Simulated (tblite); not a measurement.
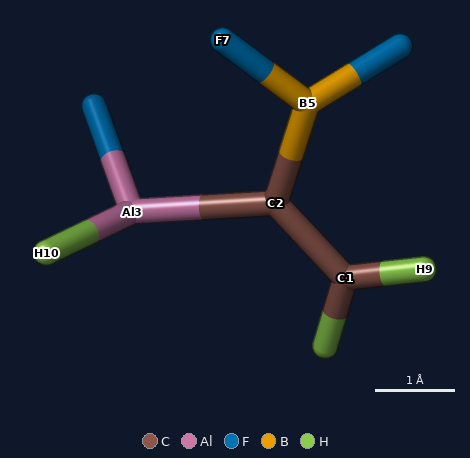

Fig. 1: The starting structure (stick view, seen at a tilt; atoms are numbered from 1 in the order of the input). Sticks mark near contacts. Bond lengths as drawn: Al–C 1.99 Å, Al–F 1.79 Å, Al–H 1.61 Å, B–C 1.57 Å, B–F 1.45 to 1.46 Å, C–C 1.33 Å and C–H 1.07 to 1.09 Å.

## Geometry relaxation of C₂H₃AlBF₃ (part 1 of 2)

System: C₂H₃AlBF₃, SMILES C=[C]([AlH][F])B(F)F.
Method: GFN2-xTB geometry optimisation, gas phase (tblite 0.8.0).

It belongs to a series of runs on one base structure; here: H on C replaced by BF2.

### Input
```
{"job": {"kind": "relax", "xc": "GFN2-xTB", "basis": "xTB"}, "charge": 0, "multiplicity": 1}
C     -1.148000    -1.155800    -0.365300
C     -0.256100    -0.179100    -0.244900
Al     1.697900    -0.526700    -0.308700
F      2.627100    -0.009200     1.134300
B     -0.751600     1.293700    -0.004200
F     -1.680700     1.549600     1.078800
F      0.194400     2.363300    -0.292100
H     -0.824300    -2.168200    -0.514100
H     -2.214800    -0.916000    -0.313200
H      2.364800    -0.247000    -1.751500
```

The first line tells a small driver script what to run in tblite; the rest is the geometry in Å.

Run on 1 CPU thread, shared host.

Launch command:
```bash
OMP_NUM_THREADS=1 python <driver script> task.json out
```

### The program's output
```
step      E/eV     max force
  0    -609.59027    3.558
  1    -610.22828    2.231
  2    -610.46430    3.752
  3    -610.66026    1.226
  4    -610.72617    0.939
  5    -610.79934    0.591
  6    -610.80930    0.334
  7    -610.82446    0.374
  8    -610.83376    0.434
  9    -610.84244    0.272
 10    -610.84660    0.205
 11    -610.85008    0.196
 12    -610.85362    0.269
 13    -610.85771    0.245
 14    -610.86066    0.135
 15    -610.86288    0.133
 16    -610.86547    0.204
 17    -610.86896    0.257
 18    -610.87243    0.194
 19    -610.87535    0.136
 20    -610.87814    0.145
 21    -610.88167    0.291
 22    -610.88696    0.376
 23    -610.89343    0.328
 24    -610.89995    0.196
 25    -610.90722    0.253
 26    -610.91780    0.367
 27    -610.92932    0.485
 28    -610.92296    1.304
 29    -610.95063    0.398
 30    -610.95708    0.166
 31    -610.96291    0.203
 32    -610.96878    0.278
 33    -610.97311    0.216
 34    -610.97771    0.153
 35    -610.98036    0.142
 36    -610.98330    0.194
 37    -610.98669    0.203
 38    -610.99015    0.156
 39    -610.99303    0.152
 40    -610.99571    0.181
 41    -610.99890    0.221
 42    -611.00242    0.177
 43    -611.00468    0.170
 44    -611.00667    0.128
 45    -611.00982    0.251
 46    -611.01461    0.336
 47    -611.02007    0.289
 48    -611.02392    0.155
 49    -611.02577    0.123
 50    -611.02660    0.110
 51    -611.02720    0.068
 52    -611.02759    0.051
 53    -611.02792    0.049
 54    -611.02825    0.072
 55    -611.02868    0.078
 56    -611.02924    0.079
 57    -611.02987    0.075
 58    -611.03044    0.068
 59    -611.03083    0.056
 60    -611.03110    0.041
 61    -611.03130    0.038
 62    -611.03146    0.037
 63    -611.03157    0.029
 64    -611.03166    0.028
 65    -611.03177    0.033
 66    -611.03193    0.057
 67    -611.03220    0.075
 68    -611.03257    0.070
 69    -611.03291    0.042
 70    -611.03311    0.037
 71    -611.03323    0.038
 72    -611.03340    0.042
 73    -611.03366    0.045
 74    -611.03398    0.052
 75    -611.03427    0.044
 76    -611.03444    0.041
 77    -611.03457    0.049
 78    -611.03481    0.056
 79    -611.03542    0.083
 80    -611.03615    0.205
 81    -611.03750    0.142
 82    -611.03893    0.114
 83    -611.03996    0.143
 84    -611.03975    0.072
 85    -611.04049    0.034
 86    -611.04056    0.040
 87    -611.04061    0.044
 88    -611.04064    0.015
 89    -611.04066    0.010
 90    -611.04067    0.011
 91    -611.04070    0.013
 92    -611.04073    0.019
 93    -611.04077    0.015
 94    -611.04080    0.013
 95    -611.04083    0.012
 96    -611.04085    0.013
 97    -611.04087    0.012
 98    -611.04089    0.012
 99    -611.04089    0.014
100    -611.04091    0.019
101    -611.04094    0.024
102    -611.04099    0.030
103    -611.04105    0.020
104    -611.04109    0.009
```

### Trajectory as extended XYZ (Å, eV, eV/Å), 45 of the 105 frames kept, from step=0 to step=104
```
10
Properties=species:S:1:pos:R:3:forces:R:3 step=0 energy=-609.59027
C    -1.1480   -1.1558   -0.3653   -0.9830  -0.2170   0.0320
C    -0.2561   -0.1791   -0.2449   -0.1740   0.9970  -0.1330
Al    1.6979   -0.5267   -0.3087    1.6440   2.2560   1.0130
F     2.6271   -0.0092    1.1343   -1.1550  -1.0850  -1.9000
B    -0.7516    1.2937   -0.0042    1.3430   1.8950   2.6950
F    -1.6807    1.5496    1.0788    2.0340  -0.2020  -2.8930
F     0.1944    2.3633   -0.2921   -2.5490  -2.2350   0.5630
H    -0.8243   -2.1682   -0.5141   -0.2480  -0.3910   0.0780
H    -2.2148   -0.9160   -0.3132    0.2760  -0.4680  -0.2160
H     2.3648   -0.2470   -1.7515   -0.1880  -0.5510   0.7620
10
Properties=species:S:1:pos:R:3:forces:R:3 step=2 energy=-610.46430
C    -1.1525   -1.1450   -0.3619   -0.6310  -0.7350  -0.0900
C    -0.2778   -0.1577   -0.2500    1.1510   0.6820   0.3320
Al    1.7553   -0.4197   -0.2752   -1.2880   0.7300  -1.5920
F     2.5807   -0.0569    1.0544    0.7010   0.0190   0.9130
B    -0.6867    1.3427    0.1032    0.8130  -3.5740  -0.8010
F    -1.5984    1.5517    0.9606   -1.7850   0.9650   1.4660
F     0.0870    2.2808   -0.2659    1.2180   2.1650  -0.6260
H    -0.8394   -2.1811   -0.5104   -0.2890   0.2990   0.0420
H    -2.2176   -0.9362   -0.3230    0.0000  -0.2630  -0.1110
H     2.3582   -0.2739   -1.7129    0.1090  -0.2880   0.4680
10
Properties=species:S:1:pos:R:3:forces:R:3 step=5 energy=-610.79934
C    -1.1591   -1.1506   -0.3613    0.0040  -0.0170   0.0130
C    -0.2475   -0.1723   -0.2392   -0.0930  -0.3780   0.1790
Al    1.7218   -0.3289   -0.3257    0.0520   0.3530   0.1620
F     2.5901   -0.0806    1.0538    0.0130  -0.1050  -0.1080
B    -0.6383    1.2674    0.1301   -0.2290   0.5340   0.1090
F    -1.6181    1.5900    0.9531   -0.0090   0.0210  -0.0470
F     0.0777    2.3133   -0.2717    0.0840  -0.1520   0.0000
H    -0.8606   -2.1751   -0.5087   -0.0800  -0.1390  -0.0940
H    -2.2234   -0.9573   -0.3329   -0.0150  -0.0180  -0.0050
H     2.3663   -0.3011   -1.6784    0.2720  -0.0990  -0.2080
10
Properties=species:S:1:pos:R:3:forces:R:3 step=7 energy=-610.82446
C    -1.1624   -1.1572   -0.3609   -0.0190  -0.0760   0.0180
C    -0.2469   -0.1880   -0.2235   -0.1800   0.2300   0.2330
Al    1.7200   -0.2859   -0.3280    0.0840   0.0650  -0.1380
F     2.5928   -0.0928    1.0462    0.1350   0.0090   0.0930
B    -0.6388    1.2770    0.1425   -0.1250  -0.1810  -0.1290
F    -1.6228    1.6010    0.9472   -0.1920   0.1210   0.1300
F     0.0793    2.3097   -0.2725    0.2090  -0.0200  -0.0370
H    -0.8710   -2.1825   -0.5144   -0.0530  -0.1350  -0.1040
H    -2.2262   -0.9631   -0.3354   -0.0290   0.0100   0.0160
H     2.3847   -0.3135   -1.6822    0.1710  -0.0230  -0.0820
10
Properties=species:S:1:pos:R:3:forces:R:3 step=9 energy=-610.84244
C    -1.1658   -1.1672   -0.3590    0.0030   0.0020   0.0420
C    -0.2576   -0.1923   -0.1956   -0.0690   0.2320   0.0270
Al    1.7243   -0.2458   -0.3363    0.0650  -0.1010  -0.1300
F     2.6036   -0.1023    1.0442    0.0830   0.0600   0.0060
B    -0.6523    1.2829    0.1462   -0.0730  -0.2600  -0.0320
F    -1.6367    1.6177    0.9489   -0.0870   0.1700   0.0180
F     0.0939    2.3009   -0.2742    0.0660  -0.1570   0.0350
H    -0.8833   -2.1969   -0.5266   -0.0180   0.0340  -0.0560
H    -2.2301   -0.9674   -0.3363    0.0000  -0.0250   0.0150
H     2.4129   -0.3251   -1.6924    0.0310   0.0460   0.0740
10
Properties=species:S:1:pos:R:3:forces:R:3 step=12 energy=-610.85362
C    -1.1666   -1.1691   -0.3535   -0.0020   0.0460  -0.0030
C    -0.2683   -0.1835   -0.1833    0.0700  -0.2400  -0.0990
Al    1.7318   -0.2393   -0.3459   -0.0770  -0.0250   0.1060
F     2.6161   -0.0995    1.0393   -0.0080   0.0400  -0.1300
B    -0.6716    1.2742    0.1490   -0.0210   0.1430   0.1310
F    -1.6503    1.6430    0.9485   -0.0030   0.0840  -0.0950
F     0.1076    2.2738   -0.2699    0.0030  -0.1350   0.0450
H    -0.8895   -2.1982   -0.5387    0.0390   0.0790  -0.0200
H    -2.2315   -0.9722   -0.3342   -0.0140  -0.0290   0.0350
H     2.4313   -0.3245   -1.6925    0.0130   0.0370   0.0300
10
Properties=species:S:1:pos:R:3:forces:R:3 step=14 energy=-610.86066
C    -1.1695   -1.1696   -0.3496   -0.0420  -0.0380  -0.0630
C    -0.2700   -0.1882   -0.1801   -0.0180  -0.1230   0.0300
Al    1.7308   -0.2338   -0.3496   -0.0940  -0.0050   0.0780
F     2.6265   -0.0943    1.0255    0.0040   0.0460  -0.0680
B    -0.6841    1.2676    0.1618    0.0810   0.0910   0.0590
F    -1.6634    1.6730    0.9402   -0.0140  -0.0090  -0.0910
F     0.1189    2.2433   -0.2629    0.0830   0.0370   0.0200
H    -0.8921   -2.1925   -0.5502    0.0660  -0.0420  -0.0420
H    -2.2343   -0.9794   -0.3297   -0.0500   0.0070   0.0690
H     2.4461   -0.3215   -1.6865   -0.0140   0.0340   0.0080
10
Properties=species:S:1:pos:R:3:forces:R:3 step=17 energy=-610.86896
C    -1.1801   -1.1781   -0.3548   -0.0250  -0.0550   0.0070
C    -0.2778   -0.2043   -0.1675   -0.1110   0.1890   0.1340
Al    1.7157   -0.2268   -0.3476    0.0270  -0.0180  -0.0980
F     2.6405   -0.0803    1.0015    0.0370   0.0630   0.0690
B    -0.6820    1.2657    0.1830    0.0760  -0.1380  -0.1110
F    -1.6803    1.7063    0.9150    0.0260  -0.0460  -0.0670
F     0.1466    2.2163   -0.2506    0.1130   0.0590   0.0590
H    -0.8866   -2.1934   -0.5712   -0.0360  -0.0480  -0.0650
H    -2.2453   -0.9880   -0.3135   -0.0090  -0.0420   0.0310
H     2.4583   -0.3127   -1.6754   -0.0980   0.0360   0.0400
10
Properties=species:S:1:pos:R:3:forces:R:3 step=19 energy=-610.87535
C    -1.1898   -1.1868   -0.3593    0.0270   0.0260   0.1010
C    -0.2920   -0.2105   -0.1509    0.0190   0.0440   0.0210
Al    1.7038   -0.2289   -0.3467    0.0580   0.0500  -0.0150
F     2.6524   -0.0618    0.9857   -0.0120   0.0450   0.0520
B    -0.6745    1.2629    0.1921   -0.0100  -0.0540  -0.1160
F    -1.6893    1.7251    0.8875    0.0600  -0.0330  -0.0560
F     0.1781    2.1994   -0.2352    0.0680  -0.0360   0.0970
H    -0.8818   -2.1973   -0.5926   -0.1230   0.0480  -0.0340
H    -2.2552   -0.9970   -0.2965    0.0230  -0.1030  -0.0340
H     2.4573   -0.3003   -1.6650   -0.1110   0.0130  -0.0170
10
Properties=species:S:1:pos:R:3:forces:R:3 step=21 energy=-610.88167
C    -1.1955   -1.1919   -0.3552    0.0340   0.0470   0.0840
C    -0.3017   -0.2129   -0.1364    0.1620  -0.2030  -0.1310
Al    1.6985   -0.2270   -0.3460    0.0120   0.1120   0.1350
F     2.6605   -0.0427    0.9777   -0.0580   0.0260   0.0080
B    -0.6683    1.2576    0.1897   -0.0500   0.1250   0.0040
F    -1.6915    1.7361    0.8605    0.0260  -0.0020  -0.0430
F     0.2097    2.1840   -0.2148    0.0450  -0.1000   0.0790
H    -0.8875   -2.1973   -0.6123   -0.0970   0.0640   0.0240
H    -2.2617   -1.0124   -0.2853   -0.0020  -0.0640  -0.0470
H     2.4464   -0.2888   -1.6589   -0.0720  -0.0040  -0.1130
10
Properties=species:S:1:pos:R:3:forces:R:3 step=24 energy=-610.89995
C    -1.2145   -1.2095   -0.3328   -0.0220  -0.0360  -0.1390
C    -0.3092   -0.2434   -0.1050   -0.0260  -0.0910  -0.1720
Al    1.6828   -0.1859   -0.3325    0.0280   0.1060   0.0500
F     2.6827    0.0225    0.9536   -0.0290   0.0440   0.1170
B    -0.6507    1.2418    0.1924   -0.0020   0.0280   0.1850
F    -1.7009    1.7855    0.7608    0.0410   0.0200  -0.0800
F     0.3228    2.1116   -0.1349   -0.0050  -0.1580   0.0430
H    -0.9233   -2.1912   -0.6734    0.0730  -0.1060   0.1410
H    -2.2856   -1.0713   -0.2550   -0.0050   0.1890   0.0270
H     2.4046   -0.2554   -1.6543   -0.0530   0.0050  -0.1720
10
Properties=species:S:1:pos:R:3:forces:R:3 step=26 energy=-610.91780
C    -1.2320   -1.2272   -0.3257   -0.0350  -0.0440  -0.2080
C    -0.3108   -0.2761   -0.1015   -0.2680   0.2430   0.0600
Al    1.6733   -0.1355   -0.3158    0.0690   0.0210  -0.2470
F     2.6942    0.0807    0.9470    0.0160   0.0710   0.2060
B    -0.6309    1.2242    0.2124    0.0200  -0.3320   0.0120
F    -1.7005    1.8269    0.6676    0.0780   0.0310  -0.0420
F     0.4133    2.0371   -0.0613    0.0190  -0.0860   0.0690
H    -0.9499   -2.1933   -0.7065    0.1180  -0.2350   0.1300
H    -2.3050   -1.1039   -0.2300    0.0550   0.2840   0.0610
H     2.3572   -0.2282   -1.6672   -0.0720   0.0500  -0.0410
10
Properties=species:S:1:pos:R:3:forces:R:3 step=28 energy=-610.92296
C    -1.2487   -1.2462   -0.3416    0.0150   0.1230  -0.0120
C    -0.3118   -0.3073   -0.1391   -0.1630   0.3190   0.4700
Al    1.6809   -0.0622   -0.2965   -0.0630  -0.1530  -0.5500
F     2.6819    0.1558    0.9893   -0.0420   0.0510   0.0430
B    -0.6008    1.1866    0.2393    0.4250  -1.0660  -0.6190
F    -1.6608    1.8434    0.5527   -0.7590   0.5190   0.3360
F     0.5000    1.9434    0.0389    0.4460   0.2140   0.0800
H    -0.9743   -2.2191   -0.6953    0.0540  -0.3490  -0.0320
H    -2.3148   -1.0955   -0.2083    0.0760   0.1800  -0.0090
H     2.2572   -0.1943   -1.7204    0.0100   0.1620   0.2930
10
Properties=species:S:1:pos:R:3:forces:R:3 step=31 energy=-610.96291
C    -1.2514   -1.2497   -0.3437    0.0290  -0.0370   0.0100
C    -0.3270   -0.3038   -0.1082    0.0980  -0.1750   0.0330
Al    1.6751   -0.0706   -0.3127   -0.0590   0.0230   0.0060
F     2.6867    0.1626    0.9724   -0.1610  -0.0100  -0.1070
B    -0.6078    1.1753    0.2270   -0.0090   0.0980  -0.0820
F    -1.6713    1.8646    0.5498    0.0680   0.0050   0.0250
F     0.5192    1.9303    0.0480   -0.0100  -0.0800   0.0630
H    -0.9709   -2.2278   -0.7089   -0.0290  -0.0140   0.1100
H    -2.3153   -1.0939   -0.2008    0.0410   0.0930  -0.0720
H     2.2716   -0.1823   -1.7039    0.0320   0.0970   0.0140
10
Properties=species:S:1:pos:R:3:forces:R:3 step=33 energy=-610.97311
C    -1.2527   -1.2580   -0.3500    0.0200   0.0050   0.1140
C    -0.3214   -0.3208   -0.1112    0.1190  -0.1750  -0.0440
Al    1.6748   -0.0481   -0.3163   -0.1140  -0.0150   0.0590
F     2.6626    0.1889    0.9849   -0.0950  -0.0260  -0.1050
B    -0.5973    1.1567    0.2130    0.0150   0.1540   0.0520
F    -1.6498    1.8679    0.5184   -0.0090   0.0070   0.0110
F     0.5509    1.8957    0.0917    0.0360  -0.0460  -0.0300
H    -0.9818   -2.2463   -0.6894   -0.0500  -0.0350   0.0680
H    -2.3106   -1.0740   -0.2023   -0.0070   0.0120  -0.1180
H     2.2342   -0.1573   -1.7199    0.0870   0.1190  -0.0070
10
Properties=species:S:1:pos:R:3:forces:R:3 step=35 energy=-610.98036
C    -1.2493   -1.2624   -0.3474   -0.0210  -0.0250   0.0900
C    -0.3108   -0.3340   -0.1113   -0.0720   0.0790  -0.0290
Al    1.6673   -0.0451   -0.3224   -0.0320  -0.0350  -0.0170
F     2.6399    0.1905    0.9821    0.0240  -0.0100   0.0220
B    -0.5956    1.1538    0.2033    0.0710  -0.0510   0.1030
F    -1.6414    1.8689    0.5210   -0.0290  -0.0200  -0.0150
F     0.5567    1.8838    0.1011    0.0840   0.0290  -0.0850
H    -0.9873   -2.2590   -0.6669   -0.0630  -0.0500   0.0580
H    -2.3043   -1.0543   -0.2169   -0.0330  -0.0390  -0.1060
H     2.2335   -0.1376   -1.7236    0.0700   0.1220  -0.0200
10
Properties=species:S:1:pos:R:3:forces:R:3 step=38 energy=-610.99015
C    -1.2488   -1.2706   -0.3305   -0.1050  -0.0060  -0.0840
C    -0.3112   -0.3383   -0.1099   -0.0790   0.0580   0.0320
Al    1.6552   -0.0494   -0.3342    0.1490  -0.0030  -0.0450
F     2.6182    0.1787    0.9754    0.0750  -0.0070   0.0920
B    -0.5868    1.1533    0.2097    0.0090  -0.0820  -0.0470
F    -1.6354    1.8635    0.5332    0.0440  -0.0260   0.0110
F     0.5631    1.8833    0.0846    0.0200   0.0080  -0.0540
H    -1.0019   -2.2794   -0.6292   -0.0140   0.0320   0.0790
H    -2.3033   -1.0387   -0.2549   -0.0810  -0.0700   0.0090
H     2.2598   -0.0977   -1.7251   -0.0180   0.0980   0.0070
10
Properties=species:S:1:pos:R:3:forces:R:3 step=40 energy=-610.99571
C    -1.2555   -1.2743   -0.3253   -0.0570   0.0580  -0.1030
C    -0.3156   -0.3399   -0.1145    0.0770  -0.1640   0.0090
Al    1.6608   -0.0490   -0.3396    0.0660   0.0330   0.0720
F     2.6068    0.1785    0.9869    0.0450  -0.0370   0.0110
B    -0.5741    1.1458    0.2078   -0.0310   0.0430  -0.1240
F    -1.6228    1.8533    0.5320    0.0010   0.0340   0.0570
F     0.5754    1.8785    0.0798    0.0000  -0.0430  -0.0440
H    -1.0156   -2.2925   -0.5967    0.0160   0.0490   0.0560
H    -2.3092   -1.0343   -0.2778   -0.1040  -0.0540   0.0550
H     2.2588   -0.0614   -1.7338   -0.0140   0.0800   0.0110
10
Properties=species:S:1:pos:R:3:forces:R:3 step=43 energy=-611.00468
C    -1.2717   -1.2734   -0.3297    0.0400   0.0020   0.0190
C    -0.3126   -0.3562   -0.1212    0.0010  -0.0200  -0.0560
Al    1.6767   -0.0500   -0.3383   -0.1240   0.0740   0.0890
F     2.5981    0.1725    1.0076    0.0550  -0.0670  -0.0320
B    -0.5620    1.1373    0.1826   -0.0540   0.0110  -0.0410
F    -1.6035    1.8416    0.5438    0.0680   0.0010   0.0050
F     0.5910    1.8651    0.0638    0.0030  -0.0400  -0.0730
H    -1.0340   -2.3044   -0.5407   -0.0100  -0.0310  -0.0290
H    -2.3290   -1.0329   -0.3048    0.0380   0.0210   0.0410
H     2.2558    0.0051   -1.7441   -0.0180   0.0490   0.0760
10
Properties=species:S:1:pos:R:3:forces:R:3 step=45 energy=-611.00982
C    -1.2788   -1.2751   -0.3312    0.0210  -0.0980   0.0610
C    -0.3118   -0.3675   -0.1220   -0.1550   0.1900  -0.0520
Al    1.6706   -0.0390   -0.3319   -0.0330   0.0520  -0.0130
F     2.6051    0.1586    1.0061    0.0650  -0.0510   0.0280
B    -0.5628    1.1341    0.1695   -0.0400  -0.0560   0.0070
F    -1.5937    1.8455    0.5517    0.1370  -0.0500  -0.0440
F     0.5980    1.8529    0.0442   -0.0160  -0.0230  -0.0680
H    -1.0433   -2.3105   -0.5218   -0.0230  -0.0520  -0.0520
H    -2.3381   -1.0352   -0.3115    0.1110   0.0460   0.0270
H     2.2639    0.0409   -1.7340   -0.0660   0.0410   0.1060
10
Properties=species:S:1:pos:R:3:forces:R:3 step=47 energy=-611.02007
C    -1.2937   -1.2872   -0.3287   -0.0220  -0.1740   0.0870
C    -0.3228   -0.3828   -0.1303   -0.1780   0.2240  -0.0390
Al    1.6535   -0.0017   -0.3146    0.1540  -0.0140  -0.0820
F     2.6265    0.1288    1.0046    0.0100  -0.0330   0.0610
B    -0.5620    1.1202    0.1442    0.0080  -0.0380   0.0090
F    -1.5619    1.8550    0.5534    0.0810  -0.0110  -0.0380
F     0.6212    1.8176    0.0034   -0.0370   0.0090  -0.0280
H    -1.0678   -2.3301   -0.4891   -0.0070  -0.0410  -0.0580
H    -2.3515   -1.0397   -0.3199    0.1080   0.0500   0.0030
H     2.2672    0.1246   -1.7041   -0.1170   0.0290   0.0840
10
Properties=species:S:1:pos:R:3:forces:R:3 step=50 energy=-611.02660
C    -1.2987   -1.2987   -0.3205    0.0110  -0.0060   0.0190
C    -0.3339   -0.3814   -0.1471    0.0570  -0.0630  -0.0150
Al    1.6567    0.0067   -0.3058    0.0010  -0.0180   0.0020
F     2.6315    0.1128    1.0162   -0.0180  -0.0390   0.0310
B    -0.5579    1.1135    0.1244    0.0190   0.0370  -0.0100
F    -1.5400    1.8527    0.5568   -0.0660   0.0860   0.0190
F     0.6301    1.8054   -0.0188    0.0190   0.0240  -0.0140
H    -1.0791   -2.3442   -0.4691    0.0160  -0.0270  -0.0190
H    -2.3501   -1.0348   -0.3268   -0.0030  -0.0110   0.0070
H     2.2502    0.1725   -1.6901   -0.0370   0.0170  -0.0200
10
Properties=species:S:1:pos:R:3:forces:R:3 step=52 energy=-611.02759
C    -1.2974   -1.3010   -0.3178    0.0310   0.0240  -0.0170
C    -0.3317   -0.3828   -0.1525    0.0280   0.0010   0.0250
Al    1.6595    0.0031   -0.3043   -0.0300  -0.0020   0.0240
F     2.6292    0.1097    1.0227   -0.0280  -0.0430   0.0030
B    -0.5565    1.1160    0.1196   -0.0140  -0.0020   0.0140
F    -1.5392    1.8547    0.5581    0.0010   0.0290  -0.0180
F     0.6311    1.8076   -0.0208    0.0080   0.0140  -0.0130
H    -1.0785   -2.3469   -0.4683    0.0110  -0.0110  -0.0010
H    -2.3480   -1.0339   -0.3266   -0.0020  -0.0250   0.0150
H     2.2404    0.1781   -1.6913   -0.0060   0.0150  -0.0310
```

Cost: the GFN2-xTB geometry optimisation behind this (10 atoms in its input) took 0.87 s (wall time) on one thread of Arm Neoverse N1, with a peak memory of 0.18 GiB. The machine was shared with other jobs, which can slow a run.
